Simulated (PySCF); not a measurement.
# Atomic calculation, with input and output: Tc

- system: Tc, configuration 1s2 2s2 2p6 3s2 3p6 3d10 4s2 4p6 4d4 5s2 5p1, multiplicity 6.
- method: unrestricted LDA, aug-cc-pVDZ-PP with ECP28, scalar-relativistic core potential (PySCF)

The input:
```python
from pyscf import gto, scf, dft, mp, cc
mol = gto.M(atom="Tc 0 0 0", charge=0, spin=5, symmetry="D2h",
            basis="aug-cc-pVDZ-PP",
            ecp="aug-cc-pVDZ-PP")
mf = dft.UKS(mol, xc="LDA,VWN")
mf.irrep_nelec = {'Ag': (3, 2), 'B1g': (1, 0), 'B2g': (1, 0), 'B3g': (1, 0), 'B1u': (2, 1), 'B2u': (1, 1), 'B3u': (1, 1)}
mf.kernel()
```

The script is an equivalent of what the driver set up; the driver started from orbitals of its own, so the log can be shorter than this script's would be, and it computed the properties (radii, ⟨L²⟩, response) afterwards. It held the occupations shell by shell, which the script's counts by irreducible representation don't always enforce.

Output (extracts):
```
damping factor = 0
level_shift factor = 0
DIIS = <class 'pyscf.scf.diis.CDIIS'>
diis_start_cycle = 1
diis_space = 10
diis_damp = 0
SCF conv_tol = 1e-09
SCF conv_tol_grad = None
number electrons alpha = 10  beta = 5
XC functionals = LDA,VWN
    P. A. M. Dirac.,  Math. Proc. Cambridge Philos. Soc. 26, 376 (1930)
    F. Bloch.,  Z. Phys. 57, 545 (1929)
    S. H. Vosko, L. Wilk, and M. Nusair.,  Can. J. Phys. 58, 1200 (1980)
cycle= 1 E= -79.9894493681434  delta_E= -0.0102  |g|= 0.03  |ddm|= 0.437
cycle= 2 E= -79.9896636567961  delta_E= -0.000214  |g|= 0.0176  |ddm|= 0.152
cycle= 3 E= -79.9897829256696  delta_E= -0.000119  |g|= 0.00299  |ddm|= 0.0549
cycle= 4 E= -79.9897885046132  delta_E= -5.58e-06  |g|= 5.21e-05  |ddm|= 0.00695
cycle= 5 E= -79.9897885069908  delta_E= -2.38e-09  |g|= 4.28e-06  |ddm|= 0.00027
cycle= 6 E= -79.9897885069957  delta_E= -4.83e-12  |g|= 8.27e-07  |ddm|= 1.24e-05
converged SCF energy = -79.9897885069957  <S^2> = 8.7557077  2S+1 = 6.0019022
```

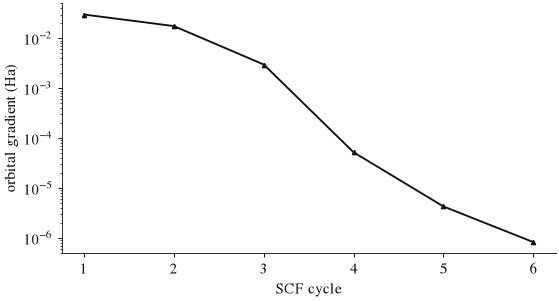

Fig. 1: Convergence: orbital gradient against the SCF cycle. The residual falls at every step. It goes from 0.030 to 8.3×10⁻⁷ in 6 steps.

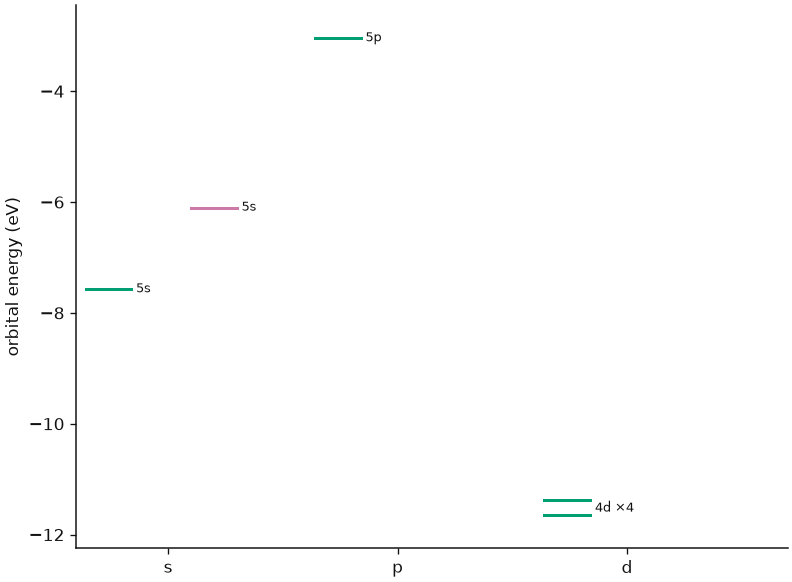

Fig. 2: Orbital energies of the mean field, from the top down to −11.6 eV, by angular momentum, α spin at the left of each column and β at the right; ×n counts the orbitals under one label. Empty levels that the record names by l alone aren't drawn. The highest filled orbital is 5p α at −3.04 eV, the lowest empty one d α at −11.5 eV.

Summary:

```
                                                quantity                      value
                                                 outcome                  converged
total energy (valence electrons, under a core potential)         −79.989789 hartree
                                                    ⟨S²⟩                      8.756
                                                    ⟨L²⟩                       8.01
                                          SCF iterations                          6
                                                hardware  1 CPU thread, shared host
```

Remarks:

The driver held the occupations shell by shell, and empty d levels lie below the filled 5p. The script shown fixes the counts by irreducible representation only, so by itself it can fall to another configuration. This is not the ground configuration of the species. ⟨L²⟩ departs from that of the intended term, so the determinant mixes terms.
